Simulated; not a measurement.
## C$_{4}$H$_{7}$FS: molecular dynamics (part 1 of 3)

- system: C$_{4}$H$_{7}$FS
- method: RKS PBE-D4/def2-SVP

It belongs to a series of runs on one base structure; here: dynamics from the highest image of the converged band. Figures and captions count atoms from 1; the log counts them from 0 in places.

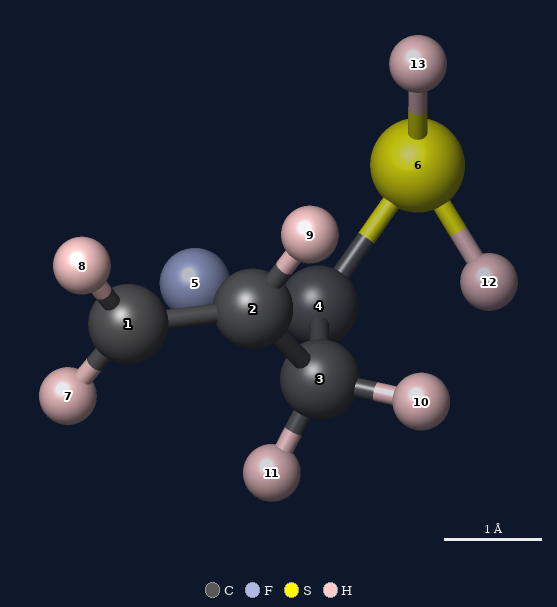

Fig. 1: The starting structure (ball-and-stick view, seen at a tilt; atoms are numbered from 1 in the order of the input).

### Summary

```tsv
quantity	value
outcome	finished
mean temperature over the second half	1395 K
trajectory	200 steps, 100 fs
ensemble	nve
temperature in the input	300.0 K
time step	0.5 fs
potential energy (last step)	−17789.8305 eV
mean-field energy (last step)	−17789.5523 eV
largest force (length of the vector) (last step)	10.788 eV/Å
hardware	2 threads of Arm Neoverse V2, 24 GiB of memory available, shared host
wall time	7.2 min (CPU time 14 min)
peak memory	0.16 GiB
```

So short a trajectory is not equilibrated.

### The input
```yaml
crystal:
  periodic: [false, false, false]
  atoms:
    - { symbol: C, position_ang: [-1.026174, -1.647253, 0.875465] }
    - { symbol: C, position_ang: [0.050571, -0.87396, 0.651991] }
    - { symbol: C, position_ang: [0.46858, -0.366317, -0.705707] }
    - { symbol: C, position_ang: [-0.098325, 1.010779, -1.03036] }
    - { symbol: F, position_ang: [-1.465849, 0.975849, -1.00527] }
    - { symbol: S, position_ang: [0.56944, 2.40403, -0.133167] }
    - { symbol: H, position_ang: [-1.646359, -2.018703, 0.042456] }
    - { symbol: H, position_ang: [-1.328895, -1.937335, 1.893927] }
    - { symbol: H, position_ang: [0.637908, -0.50921, 1.514655] }
    - { symbol: H, position_ang: [1.574625, -0.329943, -0.794053] }
    - { symbol: H, position_ang: [0.106212, -1.054674, -1.49982] }
    - { symbol: H, position_ang: [1.437908, 1.93534, -1.16341] }
    - { symbol: H, position_ang: [0.740759, 2.376699, 1.368092] }
basis:
  gaussian: { orbitals: def2-SVP }
hamiltonian:
  xc: pbe
  dispersion: d4
md:
  timestep: 0.5
  n_steps: 200
  ensemble: nve
  temperature: 300.0
  initial_velocities: maxwell_boltzmann
  seed: 12238
```

Command:
```bash
dft run input.yaml --threads 2 --pin off --max-ram 3072MiB --backend cpu --events-out ev --progress --plain --runs-dir out
```

### Output
```
Engine: dft, aarch64-unknown-linux-gnu
Functional definition: PBE
  parameter kappa = 0.804
  parameter beta = 0.06672455060314922
  exchange = pbe_x(kappa = kappa, mu = beta*pi^2/3)
  correlation = pbe_c(beta = beta)
1391 factors; their error is unknown
mean field evaluation 1: about -17775.6388 eV, gradient 6.6e1 eV
mean field evaluation 2: about -17673.4162 eV, gradient 1.6e2 eV
mean field evaluation 4: about -17787.6741 eV, gradient 1.5e1 eV
mean field evaluation 8: about -17788.2592 eV, gradient 5.8e-1 eV
mean field evaluation 16: about -17788.1796 eV, gradient 1.9e-3 eV
mean field -17788.17957479 eV, -653.7035421124 hartree, gradient 4.8e-5 eV, S^2 0.000000; 0 other end points of the search recorded, 0 dependent functions left out
the calculation of the forces begins
reference -17788.17960864 eV, -653.7035433563 hartree; 28, 28 occupied and 95, 95 virtual orbitals, 1391 factors
md step     0: t =     0.00 fs  T =   300.0 K  F+E_penalty+E_count = -17788.47660942 eV  E_kin = 0.426558 eV  conserved = -17788.05005142 eV  (32 SCF iters)
these checks for a lower state are left out or cut short: starts, cluster_reference, orbital_swaps, neighbouring_geometries, increment
1391 factors; their error is unknown
mean field -17788.17150743 eV, -653.7032456425 hartree, gradient 2.0e-5 eV, S^2 0.000000; 0 other end points of the search recorded, 0 dependent functions left out
the calculation of the forces begins
reference -17788.17154126 eV, -653.7032468857 hartree; 28, 28 occupied and 95, 95 virtual orbitals, 1391 factors
md step     1: t =     0.50 fs  T =   294.4 K  F+E_penalty+E_count = -17788.46860188 eV  E_kin = 0.418631 eV  conserved = -17788.04997067 eV  (35 SCF iters, 3 dispersion substeps)
[... from here on the SCF iterations and repeated set-up lines of each step are left out, up to the last step ...]
md step     2: t =     1.00 fs  T =   279.1 K  F+E_penalty+E_count = -17788.44651554 eV  E_kin = 0.396818 eV  conserved = -17788.04969706 eV  (35 SCF iters, 3 dispersion substeps)
md step     3: t =     1.50 fs  T =   257.0 K  F+E_penalty+E_count = -17788.41471532 eV  E_kin = 0.365412 eV  conserved = -17788.04930295 eV  (35 SCF iters, 3 dispersion substeps)
md step     4: t =     2.00 fs  T =   232.4 K  F+E_penalty+E_count = -17788.37941337 eV  E_kin = 0.330507 eV  conserved = -17788.04890671 eV  (35 SCF iters, 3 dispersion substeps)
md step     5: t =     2.50 fs  T =   209.7 K  F+E_penalty+E_count = -17788.34683349 eV  E_kin = 0.298205 eV  conserved = -17788.04862826 eV  (35 SCF iters, 3 dispersion substeps)
md step     6: t =     3.00 fs  T =   191.9 K  F+E_penalty+E_count = -17788.32137082 eV  E_kin = 0.272835 eV  conserved = -17788.04853625 eV  (36 SCF iters, 3 dispersion substeps)
md step     7: t =     3.50 fs  T =   180.0 K  F+E_penalty+E_count = -17788.30453129 eV  E_kin = 0.255909 eV  conserved = -17788.04862180 eV  (36 SCF iters, 3 dispersion substeps)
md step     8: t =     4.00 fs  T =   173.2 K  F+E_penalty+E_count = -17788.29504141 eV  E_kin = 0.246226 eV  conserved = -17788.04881494 eV  (36 SCF iters, 3 dispersion substeps)
md step     9: t =     4.50 fs  T =   169.4 K  F+E_penalty+E_count = -17788.28990105 eV  E_kin = 0.240875 eV  conserved = -17788.04902633 eV  (36 SCF iters, 3 dispersion substeps)
md step    10: t =     5.00 fs  T =   166.4 K  F+E_penalty+E_count = -17788.28576759 eV  E_kin = 0.236585 eV  conserved = -17788.04918268 eV  (36 SCF iters, 3 dispersion substeps)
md step    11: t =     5.50 fs  T =   162.4 K  F+E_penalty+E_count = -17788.28011082 eV  E_kin = 0.230865 eV  conserved = -17788.04924537 eV  (36 SCF iters, 3 dispersion substeps)
md step    12: t =     6.00 fs  T =   156.6 K  F+E_penalty+E_count = -17788.27185543 eV  E_kin = 0.222647 eV  conserved = -17788.04920816 eV  (36 SCF iters, 3 dispersion substeps)
md step    13: t =     6.50 fs  T =   149.4 K  F+E_penalty+E_count = -17788.26149934 eV  E_kin = 0.212408 eV  conserved = -17788.04909139 eV  (36 SCF iters, 3 dispersion substeps)
md step    14: t =     7.00 fs  T =   142.0 K  F+E_penalty+E_count = -17788.25079961 eV  E_kin = 0.201865 eV  conserved = -17788.04893430 eV  (36 SCF iters, 3 dispersion substeps)
md step    15: t =     7.50 fs  T =   136.0 K  F+E_penalty+E_count = -17788.24214779 eV  E_kin = 0.193360 eV  conserved = -17788.04878742 eV  (35 SCF iters, 3 dispersion substeps)
md step    16: t =     8.00 fs  T =   133.0 K  F+E_penalty+E_count = -17788.23777230 eV  E_kin = 0.189072 eV  conserved = -17788.04870021 eV  (35 SCF iters, 3 dispersion substeps)
md step    17: t =     8.50 fs  T =   133.8 K  F+E_penalty+E_count = -17788.23896029 eV  E_kin = 0.190253 eV  conserved = -17788.04870764 eV  (36 SCF iters, 3 dispersion substeps)
md step    18: t =     9.00 fs  T =   138.3 K  F+E_penalty+E_count = -17788.24552400 eV  E_kin = 0.196708 eV  conserved = -17788.04881580 eV  (35 SCF iters, 3 dispersion substeps)
md step    19: t =     9.50 fs  T =   145.4 K  F+E_penalty+E_count = -17788.25571753 eV  E_kin = 0.206721 eV  conserved = -17788.04899674 eV  (36 SCF iters, 3 dispersion substeps)
md step    20: t =    10.00 fs  T =   153.0 K  F+E_penalty+E_count = -17788.26668507 eV  E_kin = 0.217490 eV  conserved = -17788.04919461 eV  (36 SCF iters, 3 dispersion substeps)
md step    21: t =    10.50 fs  T =   158.9 K  F+E_penalty+E_count = -17788.27534549 eV  E_kin = 0.226005 eV  conserved = -17788.04934090 eV  (35 SCF iters, 3 dispersion substeps)
md step    22: t =    11.00 fs  T =   161.8 K  F+E_penalty+E_count = -17788.27945609 eV  E_kin = 0.230078 eV  conserved = -17788.04937779 eV  (35 SCF iters, 3 dispersion substeps)
md step    23: t =    11.50 fs  T =   161.2 K  F+E_penalty+E_count = -17788.27849024 eV  E_kin = 0.229207 eV  conserved = -17788.04928314 eV  (35 SCF iters, 3 dispersion substeps)
md step    24: t =    12.00 fs  T =   158.1 K  F+E_penalty+E_count = -17788.27395315 eV  E_kin = 0.224867 eV  conserved = -17788.04908663 eV  (35 SCF iters, 3 dispersion substeps)
md step    25: t =    12.50 fs  T =   154.7 K  F+E_penalty+E_count = -17788.26889367 eV  E_kin = 0.220025 eV  conserved = -17788.04886854 eV  (36 SCF iters, 3 dispersion substeps)
md step    26: t =    13.00 fs  T =   153.3 K  F+E_penalty+E_count = -17788.26666883 eV  E_kin = 0.217941 eV  conserved = -17788.04872747 eV  (36 SCF iters, 3 dispersion substeps)
md step    27: t =    13.50 fs  T =   155.2 K  F+E_penalty+E_count = -17788.26944454 eV  E_kin = 0.220713 eV  conserved = -17788.04873158 eV  (36 SCF iters, 3 dispersion substeps)
md step    28: t =    14.00 fs  T =   160.6 K  F+E_penalty+E_count = -17788.27716766 eV  E_kin = 0.228287 eV  conserved = -17788.04888058 eV  (36 SCF iters, 3 dispersion substeps)
md step    29: t =    14.50 fs  T =   167.7 K  F+E_penalty+E_count = -17788.28756908 eV  E_kin = 0.238463 eV  conserved = -17788.04910604 eV  (36 SCF iters, 3 dispersion substeps)
md step    30: t =    15.00 fs  T =   174.3 K  F+E_penalty+E_count = -17788.29718482 eV  E_kin = 0.247873 eV  conserved = -17788.04931150 eV  (36 SCF iters, 3 dispersion substeps)
md step    31: t =    15.50 fs  T =   178.2 K  F+E_penalty+E_count = -17788.30282668 eV  E_kin = 0.253409 eV  conserved = -17788.04941731 eV  (35 SCF iters, 3 dispersion substeps)
md step    32: t =    16.00 fs  T =   178.2 K  F+E_penalty+E_count = -17788.30282107 eV  E_kin = 0.253435 eV  conserved = -17788.04938653 eV  (36 SCF iters, 3 dispersion substeps)
md step    33: t =    16.50 fs  T =   174.7 K  F+E_penalty+E_count = -17788.29761417 eV  E_kin = 0.248390 eV  conserved = -17788.04922432 eV  (35 SCF iters, 3 dispersion substeps)
md step    34: t =    17.00 fs  T =   169.3 K  F+E_penalty+E_count = -17788.28972153 eV  E_kin = 0.240756 eV  conserved = -17788.04896522 eV  (34 SCF iters, 3 dispersion substeps)
md step    35: t =    17.50 fs  T =   165.0 K  F+E_penalty+E_count = -17788.28320494 eV  E_kin = 0.234546 eV  conserved = -17788.04865902 eV  (35 SCF iters, 3 dispersion substeps)
md step    36: t =    18.00 fs  T =   164.9 K  F+E_penalty+E_count = -17788.28288726 eV  E_kin = 0.234526 eV  conserved = -17788.04836132 eV  (35 SCF iters, 3 dispersion substeps)
md step    37: t =    18.50 fs  T =   172.6 K  F+E_penalty+E_count = -17788.29346710 eV  E_kin = 0.245342 eV  conserved = -17788.04812496 eV  (35 SCF iters, 3 dispersion substeps)
md step    38: t =    19.00 fs  T =   190.4 K  F+E_penalty+E_count = -17788.31868142 eV  E_kin = 0.270691 eV  conserved = -17788.04799020 eV  (33 SCF iters, 3 dispersion substeps)
md step    39: t =    19.50 fs  T =   219.9 K  F+E_penalty+E_count = -17788.36068616 eV  E_kin = 0.312715 eV  conserved = -17788.04797154 eV  (35 SCF iters, 3 dispersion substeps)
md step    40: t =    20.00 fs  T =   261.5 K  F+E_penalty+E_count = -17788.41984787 eV  E_kin = 0.371800 eV  conserved = -17788.04804773 eV  (34 SCF iters, 3 dispersion substeps)
md step    41: t =    20.50 fs  T =   314.3 K  F+E_penalty+E_count = -17788.49509256 eV  E_kin = 0.446930 eV  conserved = -17788.04816263 eV  (34 SCF iters, 3 dispersion substeps)
md step    42: t =    21.00 fs  T =   377.4 K  F+E_penalty+E_count = -17788.58481547 eV  E_kin = 0.536581 eV  conserved = -17788.04823459 eV  (34 SCF iters, 3 dispersion substeps)
md step    43: t =    21.50 fs  T =   450.1 K  F+E_penalty+E_count = -17788.68817839 eV  E_kin = 0.639997 eV  conserved = -17788.04818129 eV  (34 SCF iters, 3 dispersion substeps)
md step    44: t =    22.00 fs  T =   533.4 K  F+E_penalty+E_count = -17788.80642189 eV  E_kin = 0.758472 eV  conserved = -17788.04794994 eV  (34 SCF iters, 3 dispersion substeps)
md step    45: t =    22.50 fs  T =   630.3 K  F+E_penalty+E_count = -17788.94370296 eV  E_kin = 0.896152 eV  conserved = -17788.04755146 eV  (34 SCF iters, 3 dispersion substeps)
md step    46: t =    23.00 fs  T =   745.4 K  F+E_penalty+E_count = -17789.10694248 eV  E_kin = 1.059858 eV  conserved = -17788.04708465 eV  (33 SCF iters, 3 dispersion substeps)
md step    47: t =    23.50 fs  T =   884.5 K  F+E_penalty+E_count = -17789.30432614 eV  E_kin = 1.257593 eV  conserved = -17788.04673332 eV  (33 SCF iters, 3 dispersion substeps)
md step    48: t =    24.00 fs  T =  1052.0 K  F+E_penalty+E_count = -17789.54253722 eV  E_kin = 1.495814 eV  conserved = -17788.04672329 eV  (33 SCF iters, 3 dispersion substeps)
md step    49: t =    24.50 fs  T =  1249.4 K  F+E_penalty+E_count = -17789.82372421 eV  E_kin = 1.776484 eV  conserved = -17788.04724046 eV  (32 SCF iters, 3 dispersion substeps)
md step    50: t =    25.00 fs  T =  1473.6 K  F+E_penalty+E_count = -17790.14362306 eV  E_kin = 2.095246 eV  conserved = -17788.04837733 eV  (32 SCF iters, 3 dispersion substeps)
md step    51: t =    25.50 fs  T =  1715.7 K  F+E_penalty+E_count = -17790.48962542 eV  E_kin = 2.439516 eV  conserved = -17788.05010950 eV  (31 SCF iters, 3 dispersion substeps)
md step    52: t =    26.00 fs  T =  1960.6 K  F+E_penalty+E_count = -17790.83989187 eV  E_kin = 2.787687 eV  conserved = -17788.05220517 eV  (31 SCF iters, 3 dispersion substeps)
md step    53: t =    26.50 fs  T =  2189.0 K  F+E_penalty+E_count = -17791.16670505 eV  E_kin = 3.112433 eV  conserved = -17788.05427170 eV  (31 SCF iters, 5 dispersion substeps)
md step    54: t =    27.00 fs  T =  2381.4 K  F+E_penalty+E_count = -17791.44197934 eV  E_kin = 3.386057 eV  conserved = -17788.05592214 eV  (31 SCF iters, 5 dispersion substeps)
md step    55: t =    27.50 fs  T =  2521.8 K  F+E_penalty+E_count = -17791.64259751 eV  E_kin = 3.585653 eV  conserved = -17788.05694443 eV  (32 SCF iters, 5 dispersion substeps)
md step    56: t =    28.00 fs  T =  2599.6 K  F+E_penalty+E_count = -17791.75361447 eV  E_kin = 3.696205 eV  conserved = -17788.05740956 eV  (32 SCF iters, 5 dispersion substeps)
md step    57: t =    28.50 fs  T =  2609.8 K  F+E_penalty+E_count = -17791.76825300 eV  E_kin = 3.710790 eV  conserved = -17788.05746266 eV  (31 SCF iters, 5 dispersion substeps)
md step    58: t =    29.00 fs  T =  2552.7 K  F+E_penalty+E_count = -17791.68665597 eV  E_kin = 3.629554 eV  conserved = -17788.05710154 eV  (31 SCF iters, 5 dispersion substeps)
md step    59: t =    29.50 fs  T =  2433.2 K  F+E_penalty+E_count = -17791.51590303 eV  E_kin = 3.459703 eV  conserved = -17788.05619998 eV  (31 SCF iters, 5 dispersion substeps)
md step    60: t =    30.00 fs  T =  2261.9 K  F+E_penalty+E_count = -17791.27089001 eV  E_kin = 3.216128 eV  conserved = -17788.05476232 eV  (32 SCF iters, 5 dispersion substeps)
md step    61: t =    30.50 fs  T =  2054.0 K  F+E_penalty+E_count = -17790.97348126 eV  E_kin = 2.920457 eV  conserved = -17788.05302393 eV  (32 SCF iters, 5 dispersion substeps)
md step    62: t =    31.00 fs  T =  1826.9 K  F+E_penalty+E_count = -17790.64898116 eV  E_kin = 2.597647 eV  conserved = -17788.05133391 eV  (32 SCF iters, 5 dispersion substeps)
md step    63: t =    31.50 fs  T =  1597.5 K  F+E_penalty+E_count = -17790.32141987 eV  E_kin = 2.271466 eV  conserved = -17788.04995368 eV  (32 SCF iters, 5 dispersion substeps)
md step    64: t =    32.00 fs  T =  1379.2 K  F+E_penalty+E_count = -17790.00996143 eV  E_kin = 1.960996 eV  conserved = -17788.04896506 eV  (32 SCF iters, 5 dispersion substeps)
md step    65: t =    32.50 fs  T =  1181.2 K  F+E_penalty+E_count = -17789.72780884 eV  E_kin = 1.679513 eV  conserved = -17788.04829630 eV  (32 SCF iters, 5 dispersion substeps)
md step    66: t =    33.00 fs  T =  1009.8 K  F+E_penalty+E_count = -17789.48364496 eV  E_kin = 1.435823 eV  conserved = -17788.04782221 eV  (33 SCF iters, 5 dispersion substeps)
md step    67: t =    33.50 fs  T =   869.5 K  F+E_penalty+E_count = -17789.28379669 eV  E_kin = 1.236354 eV  conserved = -17788.04744293 eV  (32 SCF iters, 5 dispersion substeps)
md step    68: t =    34.00 fs  T =   764.1 K  F+E_penalty+E_count = -17789.13360082 eV  E_kin = 1.086473 eV  conserved = -17788.04712815 eV  (32 SCF iters, 5 dispersion substeps)
md step    69: t =    34.50 fs  T =   696.8 K  F+E_penalty+E_count = -17789.03767396 eV  E_kin = 0.990761 eV  conserved = -17788.04691251 eV  (32 SCF iters, 5 dispersion substeps)
md step    70: t =    35.00 fs  T =   669.8 K  F+E_penalty+E_count = -17788.99927649 eV  E_kin = 0.952427 eV  conserved = -17788.04684929 eV  (34 SCF iters, 5 dispersion substeps)
md step    71: t =    35.50 fs  T =   683.9 K  F+E_penalty+E_count = -17789.01944373 eV  E_kin = 0.972481 eV  conserved = -17788.04696286 eV  (34 SCF iters, 5 dispersion substeps)
md step    72: t =    36.00 fs  T =   738.0 K  F+E_penalty+E_count = -17789.09654124 eV  E_kin = 1.049303 eV  conserved = -17788.04723857 eV  (33 SCF iters, 5 dispersion substeps)
md step    73: t =    36.50 fs  T =   829.2 K  F+E_penalty+E_count = -17789.22670560 eV  E_kin = 1.179030 eV  conserved = -17788.04767556 eV  (32 SCF iters, 5 dispersion substeps)
md step    74: t =    37.00 fs  T =   953.4 K  F+E_penalty+E_count = -17789.40392752 eV  E_kin = 1.355537 eV  conserved = -17788.04839021 eV  (32 SCF iters, 5 dispersion substeps)
md step    75: t =    37.50 fs  T =  1103.0 K  F+E_penalty+E_count = -17789.61790959 eV  E_kin = 1.568283 eV  conserved = -17788.04962641 eV  (32 SCF iters, 5 dispersion substeps)
md step    76: t =    38.00 fs  T =  1265.6 K  F+E_penalty+E_count = -17789.85112175 eV  E_kin = 1.799503 eV  conserved = -17788.05161825 eV  (32 SCF iters, 5 dispersion substeps)
md step    77: t =    38.50 fs  T =  1422.6 K  F+E_penalty+E_count = -17790.07685811 eV  E_kin = 2.022696 eV  conserved = -17788.05416205 eV  (32 SCF iters, 5 dispersion substeps)
md step    78: t =    39.00 fs  T =  1552.8 K  F+E_penalty+E_count = -17790.26369422 eV  E_kin = 2.207794 eV  conserved = -17788.05589991 eV  (33 SCF iters, 5 dispersion substeps)
md step    79: t =    39.50 fs  T =  1646.3 K  F+E_penalty+E_count = -17790.39525912 eV  E_kin = 2.340849 eV  conserved = -17788.05441034 eV  (33 SCF iters, 5 dispersion substeps)
md step    80: t =    40.00 fs  T =  1723.8 K  F+E_penalty+E_count = -17790.50035682 eV  E_kin = 2.451060 eV  conserved = -17788.04929668 eV  (32 SCF iters, 5 dispersion substeps)
md step    81: t =    40.50 fs  T =  1831.9 K  F+E_penalty+E_count = -17790.65068009 eV  E_kin = 2.604673 eV  conserved = -17788.04600736 eV  (32 SCF iters, 5 dispersion substeps)
md step    82: t =    41.00 fs  T =  1994.5 K  F+E_penalty+E_count = -17790.88633902 eV  E_kin = 2.835912 eV  conserved = -17788.05042670 eV  (31 SCF iters, 5 dispersion substeps)
md step    83: t =    41.50 fs  T =  2170.5 K  F+E_penalty+E_count = -17791.14509338 eV  E_kin = 3.086165 eV  conserved = -17788.05892848 eV  (32 SCF iters, 5 dispersion substeps)
```
